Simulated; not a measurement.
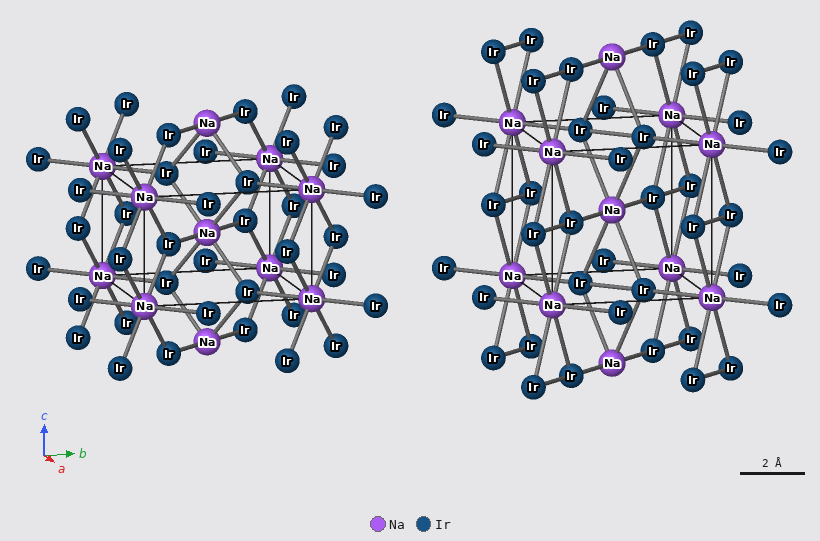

Two geometries of crystalline NaIr2 (built on the rutile_136 type) (coarse preliminary run), drawn at one scale. One is the start of a relaxation, the other its converged end. Style: ball-and-stick. Shown: the cell of the calculation, slightly off an axis.

Computed with DFT PBE, scalar-relativistic, plane waves, PAW. (plane-wave cutoff 420 eV; k-point mesh 4 × 4 × 6; occupations gaussian; smearing width 0.1 eV; no spin polarisation; cell and atoms relaxed; force threshold 0.04 eV/Å; at most 70 steps)

**Which one is relaxed?**

The right one is the relaxed one. Case: rutile type (P4_2/mnm, No. 136). Over 12 accepted moves (15 points after the start) the energy falls by 4.374 eV per cell of the calculation. The largest force component goes from 1.1 to 0.0056 eV/Å. Pressure: 16.21 GPa at the start and −0.03 GPa at the end. The line search rejected the trial step at point 8 of the run, counted from 0. At 2 points the geometry stayed and the basis and grid were re-selected for the new cell (energy shift of 0.479 eV per cell of the calculation at most each time). The largest moves relative to the cell, 0.26 Å, are those of Ir atoms. Na stays in place. The volume changes by +27.3 %, with a = b 5.394 → 5.141 Å (−4.7 %), c 3.474 → 4.870 Å (+40.2 %). Among the contacts that change: Ir–Ir 2.960 → 2.306 Å, Ir–Na 2.282 → 2.694 Å, Ir–Na 2.334 → 2.482 Å. New near contacts form: Ir–Ir (2.96 → 2.31 Å). Bond angles that change, for instance: Na–Ir–Na 99.1° → 129.3°, Ir–Na–Ir 99.1° → 129.3°, Na–Ir–Na 130.4° → 115.3°. The space group stays P4_2/mnm (No. 136).

Cost: the PBE cell relaxation behind this (6 atoms in its input) needed 60 s (wall time) on one thread of Intel Xeon 6975P-C (Granite Rapids), with a peak memory of 0.48 GiB. The command was `dft run input.yaml --threads 1 --pin off --max-ram 2560MiB --backend cpu --events-out ev --progress --plain --runs-dir out`. The host was shared with other jobs. The program was a development build.
